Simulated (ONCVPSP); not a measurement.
# Cobalt: generating and testing an ONCV potential

Aim: build the potential from the settings below, then test how well it stands in for the atom: other configurations, scattering, ghost states and the plane-wave cutoff that it needs.

Program: ONCVPSP 4.0.1.1 (patched build). Reference atom: PBE, scalar-relativistic, spherical and spin-unpolarised. All values are calculated.

## 1. The atom and the settings

Typed settings, in words:

```json
{
  "element": "cobalt (Co, Z = 27)",
  "type": "optimised norm-conserving Vanderbilt (ONCV)",
  "frozen core": "[Ne]",
  "valence charge": "17",
  "reference configuration": "3s2 3p6 3d7 4s2",
  "partial waves": "3s+4s: rc 1.50 bohr, ncon 4, nbas 8, qcut 7.6 1/bohr, 2 projectors; 3p: rc 1.00 bohr, ncon 4, nbas 8, qcut 16.8 1/bohr, 2 projectors, debl 2.6 Ha; 3d: rc 1.05 bohr, ncon 4, nbas 8, qcut 12.3 1/bohr, 2 projectors, debl 2.8 Ha",
  "local potential": "polynomial inside 1.00 bohr (lpopt 1, dvloc0 6 Ha)",
  "core correction": "Teter function fitted to the true core (icmod 2), fcfact 0.75"
}
```

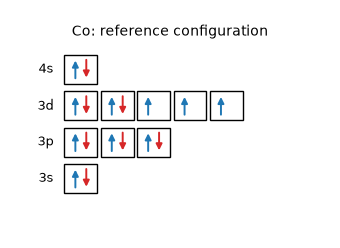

The outer shells as boxes. The arrows follow Hund's rule for the drawing; the calculation itself is spin-unpolarised.

An earlier all-electron run gives the scale for the radii.

All-electron outer shells of the reference configuration (PBE, scalar-relativistic, ld1.x):

```tsv
shell	level (eV)	outermost node (bohr)	outermost maximum (bohr)
2p	-769.94	–	0.17
3s	-102.40	0.31	0.66
3p	-65.64	0.28	0.68
3d	-8.20	–	0.66
4s	-5.47	0.96	2.32
4p	-1.28	1.05	3.25
```

## 2. Generation

The input, Co.dat:

```
# ATOM AND REFERENCE CONFIGURATION
# atsym  z   nc   nv     iexc    psfile
  Co 27.00    3    4        4      upf
#
#   n    l    f
    1    0    2.00
    2    0    2.00
    2    1    6.00
    3    0    2.00
    3    1    6.00
    3    2    7.00
    4    0    2.00
#
# PSEUDOPOTENTIAL AND OPTIMIZATION
# lmax
    2
#
#   l,   rc,      ep,       ncon, nbas, qcut
    0    1.50    0.00    4    8    7.60
    1    1.00    0.00    4    8   16.80
    2    1.05    0.00    4    8   12.30
#
# LOCAL POTENTIAL
# lloc, lpopt,  rc(5),   dvloc0
    4    1    1.00    6.00
#
# VANDERBILT-KLEINMAN-BYLANDER PROJECTORs
# l, nproj, debl
    0    2    3.50
    1    2    2.60
    2    2    2.80
#
# MODEL CORE CHARGE
# icmod, fcfact, rcfact
    2    0.75    0.65
#
# LOG DERIVATIVE ANALYSIS
# epsh1, epsh2, depsh
   -5.00    5.00    0.04
#
# OUTPUT GRID
# rlmax, drl
    6.00    0.01
#
# TEST CONFIGURATIONS
# ncnf
    4
# nvcnf
#   n    l    f
    4
    3    0    2.00
    3    1    6.00
    3    2    7.00
    4    0    1.00
#
    4
    3    0    2.00
    3    1    6.00
    3    2    7.00
    4    0    0.00
#
    4
    3    0    2.00
    3    1    6.00
    3    2    6.00
    4    0    0.00
#
    4
    3    0    2.00
    3    1    6.00
    3    2    8.00
    4    0    0.00
#
```

The run is started by

```sh
$ oncvpsp.x < Co.dat > Co.out
```

The output, Co.out (without the consistency checks and plot data):

```text
ONCVPSP  (Optimized Norm-Conservinng Vanderbilt PSeudopotential)
scalar-relativistic version 4.0.1.1, modified

#   n    l    f        energy (Ha)
    1    0    2.00    -2.7904129E+02
    2    0    2.00    -3.3037771E+01
    2    1    6.00    -2.8294827E+01
    3    0    2.00    -3.7633027E+00
    3    1    6.00    -2.4121014E+00
    3    2    7.00    -3.0149814E-01
    4    0    2.00    -2.0102196E-01

Reference configufation results
  iterations    28
  all-electron total energy (Ha)   -1.39314596D+03

Begin loop to  construct optimized pseudo wave functions
and semi-local pseudopoentials for all angular momenta

Calculating optimized projector #   1

 for l=   0

    Fraction of norm inside rc  0.980170
    Optimizing pswf for qcut=   7.59 a_B^-1,  ecut=  28.83 Ha
    Residual kinetic energy error=  1.69D-06 Ha

    Energy error per electron        Cutoff
         Ha          eV             Ha
         0.01000     0.27211       10.75
         0.00100     0.02721       13.78
         0.00010     0.00272       16.40
         0.00001     0.00027       23.00

Calculating optimized projector #   2

 for l=   0

    Fraction of norm inside rc  0.070512
    Optimizing pswf for qcut=   7.59 a_B^-1,  ecut=  28.83 Ha
    Residual kinetic energy error=  8.09D-06 Ha

    Energy error per electron        Cutoff
         Ha          eV             Ha
         0.01000     0.27211        7.60
         0.00100     0.02721       10.84
         0.00010     0.00272       21.09
         0.00001     0.00027       28.13

   Wellstate for l =  1  n =  4
     eigenvalue =   0.1879
     asymptotic potential =   0.6879
     half-point radius =  3.6213

Calculating optimized projector #   1

 for l=   1

    Fraction of norm inside rc  0.750901
    Optimizing pswf for qcut=  16.80 a_B^-1,  ecut= 141.04 Ha
    Residual kinetic energy error=  1.68D-08 Ha

    Energy error per electron        Cutoff
         Ha          eV             Ha
         0.01000     0.27211       27.91
         0.00100     0.02721       64.25
         0.00010     0.00272       84.73
         0.00001     0.00027      100.17

Calculating optimized projector #   2

 for l=   1

    Fraction of norm inside rc  0.040252
    Optimizing pswf for qcut=  16.80 a_B^-1,  ecut= 141.04 Ha
    Residual kinetic energy error=  5.55D-10 Ha

    Energy error per electron        Cutoff
         Ha          eV             Ha
         0.01000     0.27211       20.88
         0.00100     0.02721       29.73
         0.00010     0.00272       68.60
         0.00001     0.00027       88.86

   Wellstate for l =  2  n =  5
     eigenvalue =   2.4985
     asymptotic potential =   2.9985
     half-point radius =  3.1231

Calculating optimized projector #   1

 for l=   2

    Fraction of norm inside rc  0.596394
    Optimizing pswf for qcut=  12.31 a_B^-1,  ecut=  75.73 Ha
    Residual kinetic energy error=  3.27D-04 Ha

    Energy error per electron        Cutoff
         Ha          eV             Ha
         0.01000     0.27211       59.54
         0.00100     0.02721       70.08
         0.00010     0.00272      140.25
         0.00001     0.00027      224.29

Calculating optimized projector #   2

 for l=   2

    Fraction of norm inside rc  0.062653
    Optimizing pswf for qcut=  12.31 a_B^-1,  ecut=  75.73 Ha
    Residual kinetic energy error=  3.25D-04 Ha

    Energy error per electron        Cutoff
         Ha          eV             Ha
         0.01000     0.27211       56.76
         0.00100     0.02721       69.94
         0.00010     0.00272      100.23
         0.00001     0.00027      227.60

Construct Vanderbilt / Kleinmman-Bylander projectors

B matrix Hermiticity error, ll=   0
   1   2    3.5064E-04

  Orthonormal projector coefficients  2.0977E+00 -6.7379E-01

B matrix Hermiticity error, ll=   1
   1   2    2.9110E-04

  Orthonormal projector coefficients -4.0410E+00 -7.8975E-01

B matrix Hermiticity error, ll=   2
   1   2   -2.9294E-04

  Orthonormal projector coefficients -1.8348E+01 -5.1785E+00

Model core correction analysis
  based on d2Exc/dn_idn_j

d2excae - all-electron derivatives

   -4.339375D-02   -4.017488D-02   -2.886895D-02   -1.929596D-03
   -4.017511D-02   -3.846471D-02   -2.849927D-02   -2.298839D-03
   -2.886939D-02   -2.849953D-02   -2.608453D-02   -6.826850D-03
   -1.929424D-03   -2.298500D-03   -6.825291D-03   -3.164991D-02

d2excps - pseudofunction derivatives with no core correction

   -5.606387D-02   -4.050427D-02   -3.064568D-02   -2.938199D-03
   -4.050592D-02   -3.947251D-02   -3.155984D-02   -2.289216D-03
   -3.064643D-02   -3.156006D-02   -2.794383D-02   -6.836418D-03
   -2.938873D-03   -2.288872D-03   -6.834863D-03   -3.171699D-02

rms 2nd derivative error    3.466917E-03

amplitude prefactor, scale prefactor
   13.7086    1.1473

d2excps - pseudofunction derivatives with core correction

   -3.929249D-02   -3.751495D-02   -2.964242D-02   -1.824552D-03
   -3.751486D-02   -3.869728D-02   -3.131037D-02   -2.085177D-03
   -2.964256D-02   -3.131058D-02   -2.789916D-02   -6.762878D-03
   -1.824362D-03   -2.084828D-03   -6.761322D-03   -3.164342D-02

rms 2nd derivative error    1.793066E-03

Pseudoatom total energy -145.667828

Diagnostic tests using Vanderbilt-Kleinman-Bylander pseudopotentials
  1 or more projectors used as specified by nproj input data

   l    rcore       rmatch      e in        delta e   norm test  slope test

   0   1.5058780   1.5515998  -3.7633027   0.0000042   1.0002567   1.0002303
   0   1.5058780   1.5515998  -0.2010220   0.0000023   1.0000200   1.0000153

   1   1.0025986   1.0330397  -2.4121014  -0.0000608   1.0001937   1.0002191
   1   1.0025986   1.0330397   0.1878986  -0.0000445   1.0003800   1.0003800

   2   1.0517462   1.0836795  -0.3014981  -0.0000004   1.0001203   1.0001256
   2   1.0517462   1.0836795   2.4985019   0.0000091   1.0003502   1.0003502

 Testing for bound ghosts
   n   l    E NL Schr. Eq   E Basis Diag.   E Cutoff

   1   0       -3.763299       -3.763298    116.85
   2   0       -0.201020       -0.131740    116.85

   2   1       -2.412162       -2.411441    301.14

   3   2       -0.301499       -0.282487    311.10

 Testing for highly-localized positive-energy ghosts
       l    <radius>/rc     E Basis Diag.   E Cutoff

Test configuration 0

   n   l     f        eae           eps        diff
   1   0  2.0000 -279.04129361
   2   0  2.0000  -33.03777093
   2   1  6.0000  -28.29482653
   3   0  2.0000   -3.76330270   -3.76329852    4.18D-06
   3   1  6.0000   -2.41210144   -2.41216220   -6.08D-05
   3   2  7.0000   -0.30149814   -0.30149854   -3.93D-07
   4   0  2.0000   -0.20102196   -0.20101968    2.28D-06

    Total energies and differences
      AE_ref= -1.39314596D+03  AE_tst= -1.39314596D+03  dif=  0.00D+00
      PS_ref= -1.45667828D+02  PS_tst= -1.45667828D+02  dif=  5.12D-13
      PSP excitation error= -5.12D-13

Test configuration 1

   n   l     f        eae           eps        diff
   1   0  2.0000 -279.36759378
   2   0  2.0000  -33.35691557
   2   1  6.0000  -28.61456758
   3   0  2.0000   -4.08745788   -4.08751042   -5.25D-05
   3   1  6.0000   -2.73676600   -2.73676708   -1.08D-06
   3   2  7.0000   -0.62324404   -0.62335251   -1.08D-04
   4   0  1.0000   -0.46903058   -0.46900210    2.85D-05

    Total energies and differences
      AE_ref= -1.39314596D+03  AE_tst= -1.39281409D+03  dif=  3.32D-01
      PS_ref= -1.45667828D+02  PS_tst= -1.45335941D+02  dif=  3.32D-01
      PSP excitation error= -1.94D-05

Test configuration 2

   n   l     f        eae           eps        diff
   1   0  2.0000 -279.74961545
   2   0  2.0000  -33.72818336
   2   1  6.0000  -28.98672406
   3   0  2.0000   -4.46431717   -4.46477024   -4.53D-04
   3   1  6.0000   -3.11384592   -3.11386848   -2.26D-05
   3   2  7.0000   -0.99457889   -0.99491169   -3.33D-04

    Total energies and differences
      AE_ref= -1.39314596D+03  AE_tst= -1.39219723D+03  dif=  9.49D-01
      PS_ref= -1.45667828D+02  PS_tst= -1.44719064D+02  dif=  9.49D-01
      PSP excitation error= -3.92D-05

Test configuration 3

   n   l     f        eae           eps        diff
   1   0  2.0000 -280.48161099
   2   0  2.0000  -34.48219464
   2   1  6.0000  -29.73874515
   3   0  2.0000   -5.17238321   -5.17645423   -4.07D-03
   3   1  6.0000   -3.81319088   -3.81384464   -6.54D-04
   3   2  6.0000   -1.65982375   -1.65937629    4.47D-04

    Total energies and differences
      AE_ref= -1.39314596D+03  AE_tst= -1.39087905D+03  dif=  2.27D+00
      PS_ref= -1.45667828D+02  PS_tst= -1.43400729D+02  dif=  2.27D+00
      PSP excitation error= -1.89D-04

Test configuration 4

   n   l     f        eae           eps        diff
   1   0  2.0000 -279.16339269
   2   0  2.0000  -33.12866198
   2   1  6.0000  -28.38863049
   3   0  2.0000   -3.88133864   -3.88034878    9.90D-04
   3   1  6.0000   -2.53639014   -2.53567221    7.18D-04
   3   2  8.0000   -0.44989369   -0.44992948   -3.58D-05

    Total energies and differences
      AE_ref= -1.39314596D+03  AE_tst= -1.39290814D+03  dif=  2.38D-01
      PS_ref= -1.45667828D+02  PS_tst= -1.45430207D+02  dif=  2.38D-01
      PSP excitation error=  1.97D-04
```

Wall time 2.9 s (1 thread of AMD EPYC 9R45, shared host).

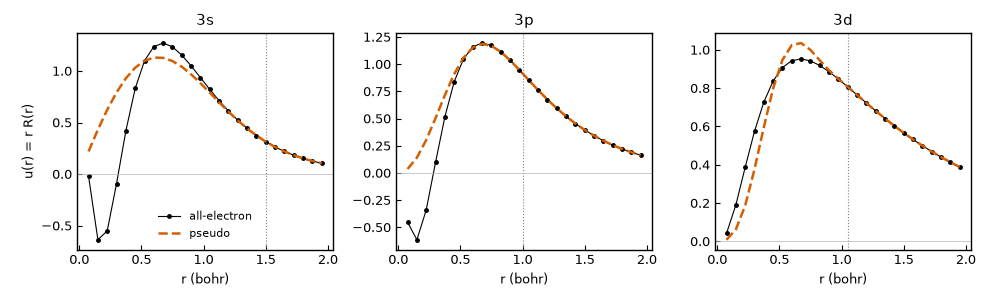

Bound waves of the atom and their pseudo partners (3s, 3p, 3d), with the matching radii dotted. The curves join 26 sampled radii, too few to resolve the innermost nodes.

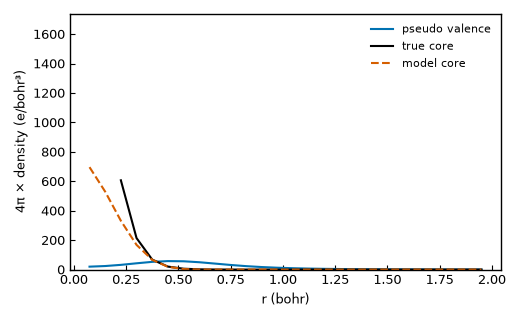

Valence density, true core and model core. The true core is left out near the nucleus, where the program caps it.

## 3. Transferability, from the output's test configurations

Excitation and ionisation energies from 3s2 3p6 3d7 4s2, with the error of the potential.

| valence configuration | charge | ΔE all-electron (eV) | error AE − PS (meV) |
| --- | --- | --- | --- |
| 3s2 3p6 3d7 4s1 | +1 | 9.031 | -0.5 |
| 3s2 3p6 3d7 4s0 | +2 | 25.816 | -1.1 |
| 3s2 3p6 3d6 4s0 | +3 | 61.686 | -5.1 |
| 3s2 3p6 3d8 4s0 | +1 | 6.471 | +5.4 |

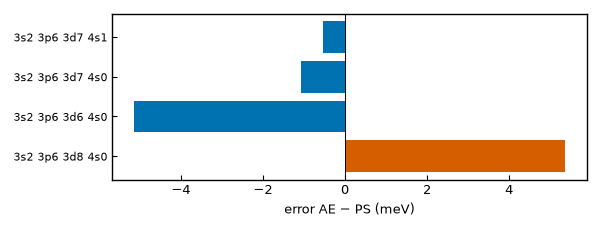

Error of the potential in each test configuration.

## 4. Logarithmic derivatives

Taken from the files of the generation run. The phase is arctan(r·R′/R) of the radial function R, unwrapped, with energies in Ha. A pole is an energy at which the radial function vanishes at the test radius. The pseudo phase is shifted by a multiple of π to meet the all-electron one at the reference energy. Levels narrower than the energy grid can be missing from the poles. The last column is the largest difference on the grid between −0.5 and +0.5 Ha.

| channel | radius (bohr) | reference (Ha) | poles AE | poles PS | window around the reference with phases within 0.05 rad (Ha) | largest difference near zero (rad) |
| --- | --- | --- | --- | --- | --- | --- |
| s | 1.52 | -0.20 | -3.54 | -3.54 | the whole range | 0.000 |
| p | 1.01 | -2.41 | 0.36 | 0.36 | the whole range | 0.000 |
| d | 1.06 | -0.30 | 1.79 | 1.79 | the whole range | 0.000 |

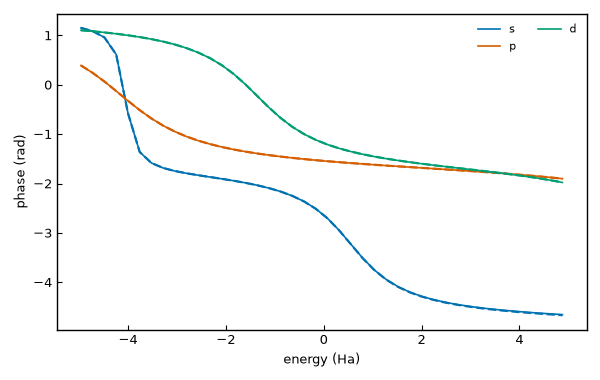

Phases by channel: all-electron solid, pseudo dashed.

## 5. Plane-wave cutoff and ghosts

From the same output: the cutoffs (Ha) at which the residual kinetic energy of the hardest occupied pseudo-wave falls to 1 and 0.1 mHa per electron are 70 Ha and 140 Ha.

The program's own ghost test: no bound ghost flagged; no localised positive-energy state flagged.

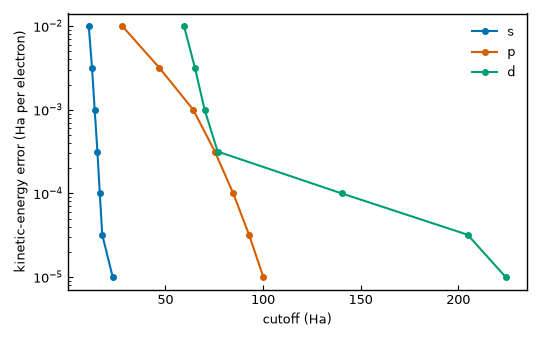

Convergence profile of the first projector's wave in each channel.

## 6. Results

| quantity | value |
| --- | --- |
| cutoffs for 1 and 0.1 mHa per electron, occupied waves | 70 Ha and 140 Ha |
| bound ghosts | none found |
| GHOST(+) flags | none at low energy |
| largest test error (AE − PS) | +5.4 meV, for 3s2 3p6 3d8 4s0 |
| largest phase difference near zero energy, channels read | 0.000 rad |
| rms error of d²Exc/dn², without and with the model core | 3.47 and 1.79 mHa |

By total energies transferability is good: the largest error is 5.4 meV on 6.5 eV, for 3s2 3p6 3d8 4s0. By its cutoff, 70 Ha for the looser tolerance, it is very hard. The program's ghost test flags no bound state. Near zero energy the phases of the channels with partial waves agree within 0.001 rad. These are tests on the free atom; a crystal test is still owed.
